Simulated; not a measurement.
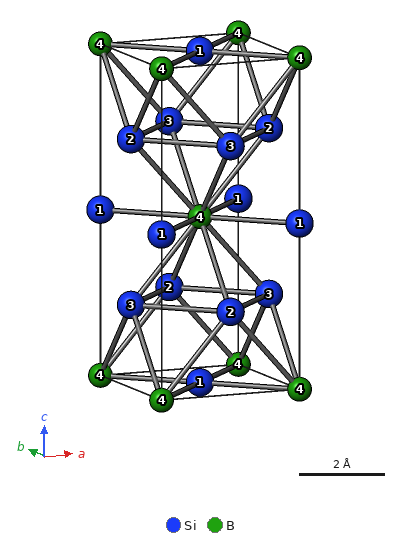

**Figure 1.** The structure (ball-and-stick view of the cell 2 times as large as that of the calculation, set on its symmetry axes, seen slightly off an axis; atoms are numbered from 1 in the order of the input). An atom can appear more than once, as a periodic image.

Single-point calculation, with input and output: Si3B

Si3B (I4/mmm, 4 atoms in the cell), computed with DFT PBE, scalar-relativistic, plane waves, PAW, no spin polarisation.

The structure was built on a prototype by a generator; it need not be a known phase. It belongs to a series of runs on one base structure; here: TiAl3 (D0_22) type (I4/mmm, No. 139). Figures and captions count atoms from 1; the log counts them from 0 in places.

### Input
```yaml
crystal:
  lattice:
    - [-1.7913567347, 1.7913567347, 4.0014721866]
    - [1.7913567347, -1.7913567347, 4.0014721866]
    - [1.7913567347, 1.7913567347, -4.0014721866]
  atoms:
    - { symbol: Si, position: [0.5, 0.5, 0.0] }
    - { symbol: Si, position: [0.25, 0.75, 0.5] }
    - { symbol: Si, position: [0.75, 0.25, 0.5] }
    - { symbol: B, position: [0.0, 0.0, 0.0] }
basis:
  ecutwfc: 420
kpoints:
  mp_grid: { grid: [8, 8, 8] }
hamiltonian:
  xc: pbe
scf:
  occupations: { method: gaussian, width: 0.1 }
  lower_state_search: "off"
output:
  forces: true
  stress: true
  eigenvalues: true
```

Command:
```bash
dft run input.yaml --threads 1 --pin off --max-ram 2560MiB --backend cpu --events-out ev --progress --plain --runs-dir out
```

### Output
```
Engine: dft, aarch64-unknown-linux-gnu
Pseudopotentials: kind: paw
Pseudopotential: Si, paw, valence charge 4, recommended cutoff 420 eV (normal), Si.paw
Pseudopotential: B, paw, valence charge 3, recommended cutoff 420 eV (normal), B.paw
Functional definition: PBE
  parameter kappa = 0.804
  parameter beta = 0.06672455060314922
  exchange = pbe_x(kappa = kappa, mu = beta*pi^2/3)
  correlation = pbe_c(beta = beta)
Crystal: 4 atoms, lattice volume = 51.362 Å³
Basis set: ecut = 420 eV, 997 PW (Γ), exchange–correlation on 64×64×64 points (8 copies of the dense FFT grid, shifted against one another)
Bands: 12, of which v1, the nominal top of the filled ones, is band 8 counted from 1 (7 counted from 0)
Symmetry: 16 space group operations
Space group: I4/mmm (ITA 139), of the structure as read, at distance tolerance 3.7e-5 Å
k-points: 59 of 512
Non-local potential: Si, projectors of the file, l = 0: 2, l = 1: 2, l = 2: 2
Non-local potential: B, projectors of the file, l = 0: 2, l = 1: 2, l = 2: 1
PAW form: soft (Blöchl's): semilocal exchange-correlation on the pseudo side does not see the compensation charge
PAW one-centre angular grid: Si, 110 points (default); XC on 64 Gauss nodes
PAW one-centre angular grid: B, 110 points (default); XC on 64 Gauss nodes
Initial density: superposition of atomic densities (neutral atoms: chi_scale 0, normalization atom), corrected by the library's trained network
Initial wavefunctions: pseudopotential atomic-orbital guess
Functional: x = pbe(κ = 0.804, μ = 0.2195149727645171), c = pbe(β = 0.06672455060314922)
SCF iter   1: F=—  HF=-2059.494918 eV  |F-HF|=—  |Δ(HF+E_count)|=         —  Δρ=2.58e-3  dr2=3.68e-3  ethr=1.77e-3  ⟨swp⟩=5.7  Hψ=4685  notcnv=0
preconditioner: auto → Kerker (q_TF=auto, 2.222 Å⁻¹)  [metal: Δε(μ)=0.022 eV  Ē_g=8.375 eV  σ=0.100 eV  W_gap=0.12  n_scr=10 (ndim 8)  ℏωp=20.1 eV  f_vac=0.000  D(μ)=1.64/eV (n_scr^D=10)]
SCF iter   2: F=—  HF=-2059.494736 eV  |F-HF|=—  |Δ(HF+E_count)|=   1.82e-4  Δρ=1.30e-3  dr2=8.52e-4  ethr=2.46e-5  ⟨swp⟩=1.8  Hψ=1364  notcnv=0
SCF iter   3: F=—  HF=-2059.494707 eV  |F-HF|=—  |Δ(HF+E_count)|=   2.92e-5  Δρ=2.31e-4  dr2=2.36e-5  ethr=5.68e-6  ⟨swp⟩=2.5  Hψ=1115  notcnv=0
SCF iter   4: F=—  HF=-2059.494691 eV  |F-HF|=—  |Δ(HF+E_count)|=   1.59e-5  Δρ=3.08e-5  dr2=5.32e-7  ethr=1.57e-7  ⟨swp⟩=2.2  Hψ=1138  notcnv=0
iter 5 did not close the SCF: its close was put off for the readings that it lacked (scf_convergence_deferred on its scf_iter line)
SCF iter   5: F=-2059.494691 eV  HF=-2059.494691 eV  |F-HF|=2.08e-9  |Δ(HF+E_count)|=   1.07e-7  Δρ=5.64e-6  dr2=1.43e-8  ethr=3.55e-9  ⟨swp⟩=2.1  Hψ=1140  notcnv=0
SCF iter   6: F=-2059.494691 eV  HF=-2059.494691 eV  |F-HF|=4.87e-11  |Δ(HF+E_count)|=  1.23e-10  Δρ=6.41e-7  dr2=2.17e-10  ethr=9.53e-11  ⟨swp⟩=2.2  Hψ=2439  notcnv=0
SCF 1 converged in 6 iterations: F = -2059.494691 eV  dr2 = 2.17e-10
  greatest PAW one-centre occupation: 0.673 electrons in one spin orbital (limit 2), on the Si atom at site 2 (counted from 0), in its partial waves of l = 0
```

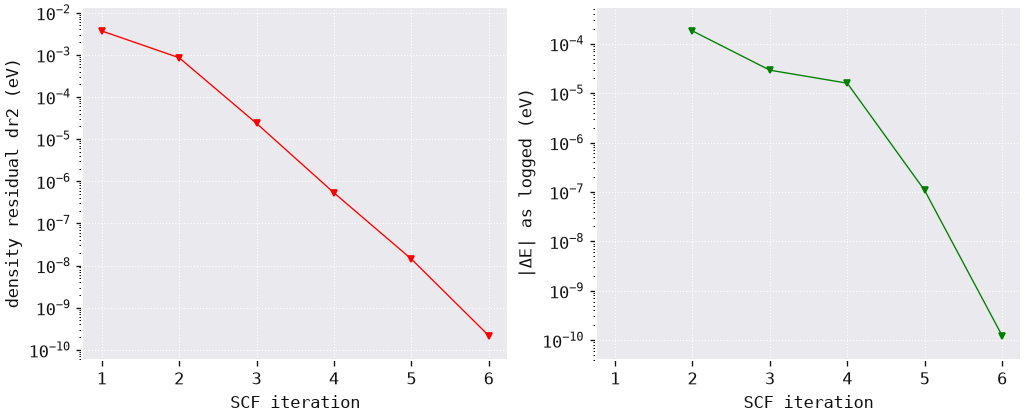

**Figure 2.** Convergence of the self-consistent field: density residual dr2 and size of the energy change against the SCF iteration. The residual falls at every step.

```
SCF converged after 6 iterations
Free energy (F): -2059.494691 eV
Harris-Foulkes:  -2059.494691 eV  (|F-HF|=4.87e-11)
Internal energy: -2059.486295 eV  (E = F + TS)
E sigma→0 (E₀):  -2059.490493 eV
Entropy (-TS):   -0.008396 eV (-2.099 meV/atom)
Fermi energy:    10.422145 eV
--- Per-component energies (eV) ---
  E_band       = 71.467089
  E_kinetic    = 164.127004
  E_local      = 0.565037  (includes V_loc(G=0)·N_el)
  E_nonlocal   = 88.808046
  E_hartree    = 2.650463
  E_xc         = -198.332642
  E_vxc        = -179.282594  (∫ρ·V_xc dr)
  E_paw        = -1614.664629  (= ΣΔE_a)
  E_vpaw       = -8.051350  (= ΣTr[D̂ρ^β])
  E_aug_tail   = 0.000020  (compensation charges beyond the density's cutoff)
  E_ewald      = -502.639594
  E_smearing   = -0.008396  (= −TS)
  E_closure    = -0.000000  (closes the sum)
  Σ components = -2059.494691   (vs F -2059.494691, Δ=0.00e0)
--- Forces (eV/Å), atoms counted from 1 ---
  atom   1  Si    -0.00000000     0.00000000    -0.00000000
  atom   2  Si     0.00000000     0.00000000     0.00000000
  atom   3  Si     0.00000000     0.00000000     0.00000000
  atom   4  B     -0.00000000     0.00000000     0.00000000
  max |Σ_I F_I| component: 5.92e-31 eV/Å
--- Stress (GPa, compression-positive) ---
       -5.210488       0.000000      -0.000000
        0.000000      -5.210488      -0.000000
        0.000000       0.000000      -2.735116
  P = ⅓ Tr σ = -4.3854 GPa (-43.854 kbar)
--- Band table (eV; the first three rows and the last of 59) ---
  k-point 0: bands = ["-4.1072", "4.3555", "4.9266", "7.8689", "7.8689", "8.0790", "8.0790", "9.2361", "9.4251", "9.5444", "10.7042", "15.5200"]
  k-point 1: bands = ["-3.7619", "4.6759", "5.2473", "6.1899", "6.2906", "6.4732", "6.7607", "11.3042", "11.6840", "11.6995", "12.0882", "12.5840"]
  k-point 2: bands = ["-2.7300", "4.5328", "4.6189", "4.9595", "5.2269", "5.7490", "6.1959", "7.9840", "14.2331", "14.5897", "15.0439", "15.4633"]
  k-point 58: bands = ["-2.2696", "-1.4746", "5.8909", "5.8909", "7.4334", "7.8550", "12.8762", "12.8762", "13.2696", "14.6682", "14.7237", "15.3201"]
```

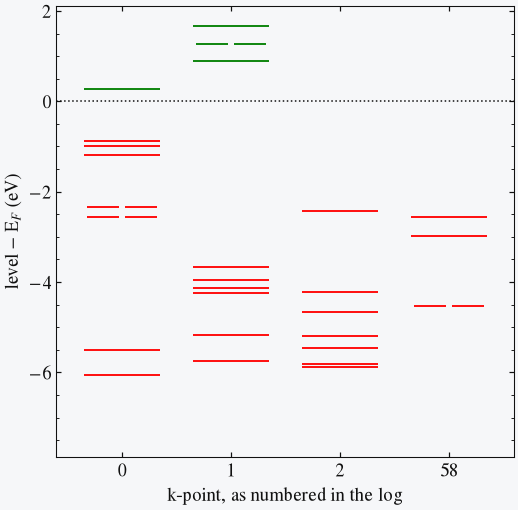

**Figure 3.** Kohn–Sham levels near the Fermi level (dotted) at the few k-points that the log prints; levels within 0.02 eV of each other stand side by side. The system is metallic on the full mesh.

### Results in brief

- outcome: converged
- space group (tolerance 0.01 Å): I4/mmm (139)
- electrons treated: 15
- free energy: −2059.4947 eV
- Fermi energy: 10.422 eV
- gap on the k-point mesh: none (metallic)
- pressure: −4.39 GPa
- largest force (length of the vector): under 0.001 eV/Å
- hardware: 1 thread of Arm Neoverse N1, 54 GiB of memory available, shared host
- wall time: 5.1 s
- peak memory: 0.32 GiB
